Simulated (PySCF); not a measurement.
System: C4H8N2SSi (SMILES Cc1cn([SiH2]S)cn1).

The calculation's input:

```
{"job": {"kind": "uv", "xc": "PBE0", "basis": "def2-SVPD", "nstates": 8, "ntriplets": 3}, "charge": 0, "multiplicity": 1}
C     -2.747736     0.692427    -0.066657
C     -1.384318     0.146493    -0.291407
C     -0.310902     0.135138     0.544891
N      0.728727    -0.476404    -0.127453
Si     2.333892    -0.799928     0.472498
S      3.048030     0.982101     1.426998
C      0.202930    -0.805862    -1.345184
N     -1.032545    -0.451692    -1.475706
H     -2.938819     1.515643    -0.753381
H     -3.491835    -0.078486    -0.255929
H     -2.845727     1.047719     0.955814
H     -0.188174     0.498371     1.544798
H      3.132657    -1.119626    -0.700824
H      2.292542    -1.818881     1.507999
H      2.411561     1.845758     0.648058
H      0.782118    -1.303828    -2.095926
```

Run with:

```sh
OMP_NUM_THREADS=1 python probes_run.py task.json out
```

Geometry: GFN2-xTB.

Method: PBE0/def2-SVPD, SCF density, gas phase in PySCF 2.14.0.

What will maps of the electron density and electron localisation function show?

C–N (1.29 Å): ρ is about 2.7 e/Å³ halfway; the ELF peaks at about 0.90 between the atoms (localised, covalent bonding).
C–C (1.36 Å): ρ at the midpoint is about 2.2 e/Å³; the ELF peaks at about 0.95 between the atoms (localised, covalent bonding).
Si–N (1.74 Å): the density is about 1.1 e/Å³ at the midpoint; the ELF peaks at about 0.95 between the atoms, as expected for a shared but strongly polarised pair.
C–H (1.07 Å): ρ is about 2 e/Å³ halfway; the ELF climbs to about 1 towards the hydrogen, as it does in any bond to H: an ordinary covalent bond to hydrogen.

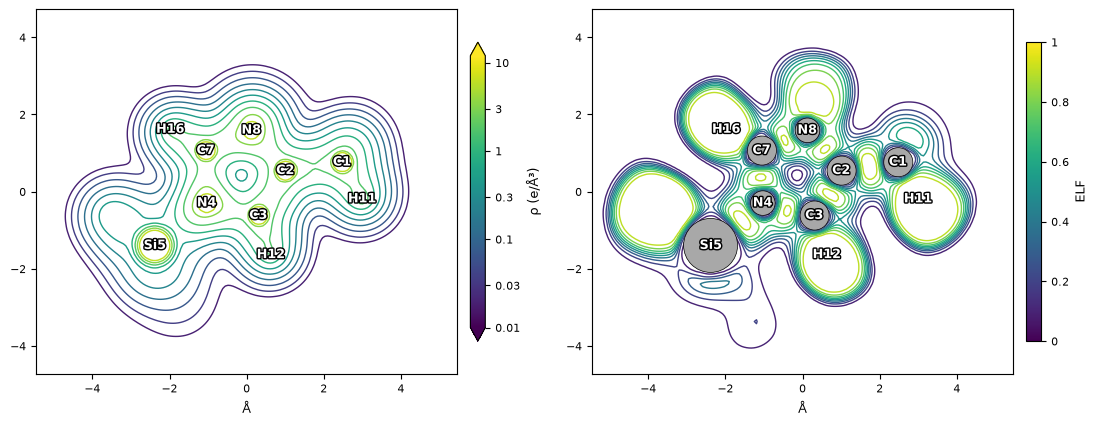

Computed electron density and electron localisation function on the plane of atoms C2, C1 and H11, in this order. Grey discs cover the atomic cores in the ELF map. 

Timing: the TDDFT PBE0/def2-SVPD run behind this (16 atoms in its input) took 67 s on one thread of Arm Neoverse V2, with a peak memory of 0.9 GiB. The host was shared with other jobs, which can slow a run.
